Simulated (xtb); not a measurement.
## C$_{2}$H$_{6}$BFSi: geometry relaxation (part 1 of 4)

- system: C$_{2}$H$_{6}$BFSi, SMILES BC(=C)[SiH2]F
- method: GFN1-xTB (xtb 6.7.1)

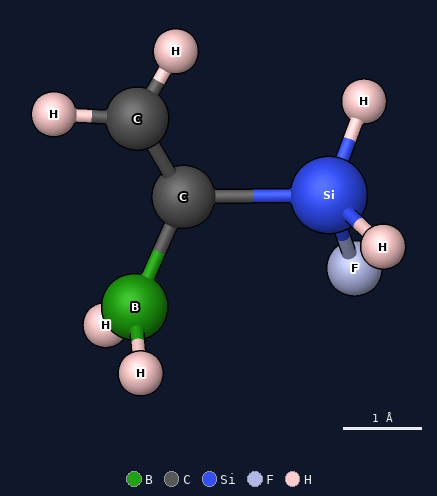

**Figure 1.** The structure as given in the input (ball-and-stick view, seen at a tilt).

Input (struc.xyz)
```
11

B     -0.98765     1.31900    -0.20166
C      0.03994     0.15883    -0.43112
C      1.04298     0.19916    -1.31799
Si     0.19838    -1.01516     1.03062
F     -1.39854    -1.31204     1.50281
H     -2.03733     1.14384    -0.61781
H     -0.77272     2.23617     0.52031
H      1.63232    -0.61051    -1.38310
H      1.02260     0.84825    -2.18571
H      0.57612    -2.25712     0.63556
H      0.72523    -0.50522     2.18258
```

Run on 1 thread of Intel Xeon @ 2.70GHz, 189 GiB of memory available, shared host.

Launch command:
```bash
xtb struc.xyz -c 0 --gfn 1 -o extreme -P 1 > xtb.out 2> xtb.err
```

Output
```
* xtb version 6.7.1
   ID    Z sym.   atoms
    1    5 B      1
    2    6 C      2, 3
    3   14 Si     4
    4    9 F      5
    5    1 H      6-11

           -------------------------------------------------
          |                Calculation Setup                |
           -------------------------------------------------

          program call               : xtb struc.xyz -c 0 --gfn 1 -o extreme -P 1
          coordinate file            : struc.xyz
          omp threads                :                     1

           -------------------------------------------------
          |                 G F N 1 - x T B                 |
           -------------------------------------------------

      * Hamiltonian:
        H0-scaling (s, p, d)           1.850000    2.250000    2.000000
        zeta-weighting                 0.000000
      * Dispersion:
        s8                             2.400000
        a1                             0.630000
        a2                             5.000000
        s9                             0.000000
      * Repulsion:
        kExp                           1.500000
        rExp                           1.000000
      * Coulomb:
        alpha                          2.000000
        third order                    atomic
        anisotropic                    false
      * Halogen bond correction:
        rad-scale                      1.300000
        damping                        0.440000

          ...................................................
          :                      SETUP                      :
          :.................................................:
          :  # basis functions                  38          :
          :  # atomic orbitals                  37          :
          :  # shells                           23          :
          :  # electrons                        28          :
          :  # halogen bonds                     0          :
          :  max. iterations                   250          :
          :  Hamiltonian                  GFN1-xTB          :
          :  restarted?                      false          :
          :  GBSA solvation                  false          :
          :  PC potential                    false          :
          :  electronic temp.          300.0000000     K    :
          :  accuracy                    1.0000000          :
          :  -> integral cutoff          0.2500000E+02      :
          :  -> integral neglect         0.1000000E-07      :
          :  -> SCF convergence          0.1000000E-05 Eh   :
          :  -> wf. convergence          0.2000000E-04 e    :
          :  Broyden damping             0.4000000          :
          :  net charge                          0          :
          :  unpaired electrons                  0          :
          ...................................................

 iter      E             dE          RMSdq      gap      omega  full diag
   1    -16.0285211 -0.160285E+02  0.802E+00    4.05       0.0  T
   2    -16.0416368 -0.131157E-01  0.477E+00    4.07       1.0  T
   3    -16.0421369 -0.500117E-03  0.841E-01    3.74       1.0  T
   4    -16.0444887 -0.235173E-02  0.342E-01    3.87       1.0  T
   5    -16.0448355 -0.346842E-03  0.336E-02    3.95       1.0  T
   6    -16.0448406 -0.510759E-05  0.124E-02    3.94       2.4  T
   7    -16.0448408 -0.239761E-06  0.616E-03    3.93       4.9  T
   8    -16.0448411 -0.225571E-06  0.276E-03    3.93      10.9  T
   9    -16.0448411 -0.417060E-07  0.441E-04    3.93      68.4  T
  10    -16.0448411 -0.108046E-08  0.339E-05    3.93     890.0  T
  11    -16.0448411 -0.256151E-11  0.200E-05    3.93    1505.4  T

   *** convergence criteria satisfied after 11 iterations ***

         #    Occupation            Energy/Eh            Energy/eV
      -------------------------------------------------------------
         1        2.0000           -0.8224764             -22.3807
       ...           ...                  ...                  ...
         8        2.0000           -0.5321327             -14.4801
         9        2.0000           -0.5188162             -14.1177
        10        2.0000           -0.4860498             -13.2261
        11        2.0000           -0.4793029             -13.0425
        12        2.0000           -0.4703116             -12.7978
        13        2.0000           -0.4331926             -11.7878
        14        2.0000           -0.4249479             -11.5634 (HOMO)
        15                         -0.2803733              -7.6293 (LUMO)
        16                         -0.2712212              -7.3803
        17                         -0.1934072              -5.2629
        18                         -0.1667643              -4.5379
        19                         -0.1063237              -2.8932
       ...                                ...                  ...
        37                          1.8395810              50.0575
      -------------------------------------------------------------
                  HL-Gap            0.1445746 Eh            3.9341 eV
             Fermi-level           -0.3526606 Eh           -9.5964 eV

 SCC (total)                   0 d,  0 h,  0 min,  0.010 sec
 SCC setup                      ...        0 min,  0.000 sec (  0.862%)
 Dispersion                     ...        0 min,  0.000 sec (  0.343%)
 classical contributions        ...        0 min,  0.000 sec (  0.156%)
 integral evaluation            ...        0 min,  0.002 sec ( 23.321%)
 iterations                     ...        0 min,  0.003 sec ( 30.767%)
 molecular gradient             ...        0 min,  0.004 sec ( 43.226%)
 printout                       ...        0 min,  0.000 sec (  1.256%)

         :::::::::::::::::::::::::::::::::::::::::::::::::::::
         ::                     SUMMARY                     ::
         :::::::::::::::::::::::::::::::::::::::::::::::::::::
         :: total energy             -15.854081959579 Eh    ::
         :: gradient norm              0.141220583712 Eh/a0 ::
         :: HOMO-LUMO gap              3.934076255445 eV    ::
         ::.................................................::
         :: SCC energy               -16.044841118033 Eh    ::
         :: -> electrostatic           0.018391001774 Eh    ::
         :: repulsion energy           0.194438665744 Eh    ::
         :: dispersion energy         -0.003679507291 Eh    ::
         :: halogen bond corr.         0.000000000000 Eh    ::
         :: add. restraining           0.000000000000 Eh    ::
         :: total charge              -0.000000000000 e     ::
         :::::::::::::::::::::::::::::::::::::::::::::::::::::

      -----------------------------------------------------------
     |                   =====================                   |
     |                        A N C O P T                        |
     |                   =====================                   |
     |               Approximate Normal Coordinate               |
     |                Rational Function Optimizer                |
      -----------------------------------------------------------
      -----------------------------------------------------------
     |                   =====================                   |
     |                        A N C O P T                        |
     |                   =====================                   |
     |               Approximate Normal Coordinate               |
     |                Rational Function Optimizer                |
      -----------------------------------------------------------

          ...................................................
          :                      SETUP                      :
          :.................................................:
          :   optimization level           extreme          :
          :   max. optcycles                   220          :
          :   ANC micro-cycles                  20          :
          :   degrees of freedom                27          :
          :.................................................:
          :   RF solver                   davidson          :
          :   write xtbopt.log                true          :
          :   linear?                        false          :
          :   energy convergence         0.5000000E-07 Eh   :
          :   grad. convergence          0.5000000E-04 Eh/α :
          :   maxmium RF displ.          1.0000000          :
          :   Hlow (freq-cutoff)         0.1000000E-01      :
          :   Hmax (freq-cutoff)         5.0000000          :
          :   S6 in model hess.         20.0000000          :
          ...................................................

generating ANC from exact Hessian ...
Using Lindh-Hessian (1995)
 Shifting diagonal of input Hessian by    7.6123019076081077E-003
 Lowest  eigenvalues of input Hessian
    0.000000    0.000000    0.000000    0.000000    0.000000    0.000000
    0.010000    0.010786    0.012224    0.016344    0.019526    0.020319
    0.036966    0.038547    0.047875    0.060642    0.071420    0.080170
 Highest eigenvalues
    0.903927    0.974127    1.029901    1.259925    1.459659    1.812125

........................................................................
.............................. CYCLE    1 ..............................
........................................................................

 iter      E             dE          RMSdq      gap      omega  full diag
   1    -16.0448411 -0.160448E+02  0.191E-06    3.93       0.0  T
   2    -16.0448411  0.106581E-13  0.107E-06    3.93   28056.6  T
   3    -16.0448411 -0.319744E-13  0.556E-07    3.93   54206.5  T
     SCC iter.                  ...        0 min,  0.001 sec
     gradient                   ...        0 min,  0.004 sec
 * total energy  :   -15.8540820 Eh     change       -0.2184919E-11 Eh
   gradient norm :     0.1412205 Eh/α   predicted     0.0000000E+00 (-100.00%)
   displ. norm   :     0.3283691 α      lambda       -0.3021881E-01
   maximum displ.:     0.2469131 α      in ANC's #15, #10, #21, ...

........................................................................
.............................. CYCLE    2 ..............................
........................................................................

 iter      E             dE          RMSdq      gap      omega  full diag
   1    -16.0340516 -0.160341E+02  0.169E-01    4.08       0.0  T
   2    -16.0342837 -0.232056E-03  0.659E-02    4.07       1.0  T
   3    -16.0343064 -0.227408E-04  0.342E-02    4.08       1.0  T
   4    -16.0343101 -0.363367E-05  0.785E-03    4.08       3.8  T
   5    -16.0343102 -0.735730E-07  0.364E-03    4.08       8.3  T
   6    -16.0343102 -0.124770E-07  0.102E-03    4.08      29.5  T
   7    -16.0343102 -0.123215E-08  0.375E-04    4.08      80.3  T
   8    -16.0343102 -0.127478E-09  0.315E-05    4.08     956.1  T
   9    -16.0343102 -0.451195E-11  0.645E-06    4.08    4675.3  T
     SCC iter.                  ...        0 min,  0.002 sec
     gradient                   ...        0 min,  0.005 sec
 * total energy  :   -15.8728464 Eh     change       -0.1876444E-01 Eh
   gradient norm :     0.0616564 Eh/α   predicted    -0.1673860E-01 ( -10.80%)
   displ. norm   :     0.1729072 α      lambda       -0.6117558E-02
   maximum displ.:     0.0765091 α      in ANC's #4, #14, #25, ...

........................................................................
.............................. CYCLE    3 ..............................
........................................................................

 iter      E             dE          RMSdq      gap      omega  full diag
   1    -16.0339782 -0.160340E+02  0.137E-01    4.11       0.0  T
   2    -16.0342228 -0.244628E-03  0.514E-02    4.12       1.0  T
   3    -16.0342380 -0.152477E-04  0.199E-02    4.12       1.5  T
   4    -16.0342396 -0.155536E-05  0.649E-03    4.12       4.6  T
   5    -16.0342397 -0.107956E-06  0.209E-03    4.12      14.4  T
   6    -16.0342397 -0.964983E-08  0.527E-04    4.12      57.2  T
   7    -16.0342397 -0.259860E-09  0.240E-04    4.12     125.6  T
   8    -16.0342397 -0.240483E-10  0.575E-05    4.12     524.5  T
   9    -16.0342397 -0.329337E-11  0.623E-06    4.12    4838.1  T
     SCC iter.                  ...        0 min,  0.002 sec
     gradient                   ...        0 min,  0.004 sec
 * total energy  :   -15.8764850 Eh     change       -0.3638643E-02 Eh
   gradient norm :     0.0288753 Eh/α   predicted    -0.3150228E-02 ( -13.42%)
   displ. norm   :     0.1840188 α      lambda       -0.1777238E-02
   maximum displ.:     0.1361587 α      in ANC's #3, #5, #4, ...

........................................................................
.............................. CYCLE    4 ..............................
........................................................................

 iter      E             dE          RMSdq      gap      omega  full diag
   1    -16.0364131 -0.160364E+02  0.853E-02    4.11       0.0  T
   2    -16.0365124 -0.993327E-04  0.296E-02    4.11       1.0  T
   3    -16.0365205 -0.811176E-05  0.126E-02    4.12       2.4  T
   4    -16.0365211 -0.598000E-06  0.471E-03    4.12       6.4  T
   5    -16.0365212 -0.126673E-07  0.158E-03    4.12      19.1  T
   6    -16.0365212 -0.296647E-08  0.301E-04    4.12     100.1  T
   7    -16.0365212 -0.228521E-09  0.988E-05    4.12     305.1  T
   8    -16.0365212 -0.929745E-11  0.236E-05    4.12    1275.2  T
     SCC iter.                  ...        0 min,  0.002 sec
     gradient                   ...        0 min,  0.004 sec
 * total energy  :   -15.8770139 Eh     change       -0.5288732E-03 Eh
   gradient norm :     0.0133460 Eh/α   predicted    -0.9187108E-03 (  73.71%)
   displ. norm   :     0.1123753 α      lambda       -0.7989095E-03
   maximum displ.:     0.0760682 α      in ANC's #6, #3, #9, ...

........................................................................
.............................. CYCLE    5 ..............................
........................................................................

 iter      E             dE          RMSdq      gap      omega  full diag
   1    -16.0381281 -0.160381E+02  0.274E-02    4.12       0.0  T
   2    -16.0381350 -0.697164E-05  0.833E-03    4.12       3.6  T
   3    -16.0381352 -0.203066E-06  0.487E-03    4.12       6.2  T
   4    -16.0381353 -0.143834E-07  0.173E-03    4.13      17.4  T
   5    -16.0381353 -0.103882E-08  0.290E-04    4.12     104.0  T
   6    -16.0381353 -0.146319E-09  0.717E-05    4.12     420.4  T
   7    -16.0381353 -0.272493E-10  0.263E-05    4.12    1144.3  T
     SCC iter.                  ...        0 min,  0.002 sec
     gradient                   ...        0 min,  0.004 sec
 * total energy  :   -15.8773151 Eh     change       -0.3011536E-03 Eh
   gradient norm :     0.0063317 Eh/α   predicted    -0.4044993E-03 (  34.32%)
   displ. norm   :     0.0658510 α      lambda       -0.1962986E-03
   maximum displ.:     0.0439749 α      in ANC's #4, #3, #5, ...

........................................................................
.............................. CYCLE    6 ..............................
........................................................................
```

The xtb run behind this (11 atoms in its input) needed 0.19 s of wall time on one thread of Intel Xeon at 2.7 GHz. The machine was shared, so the time is rough.
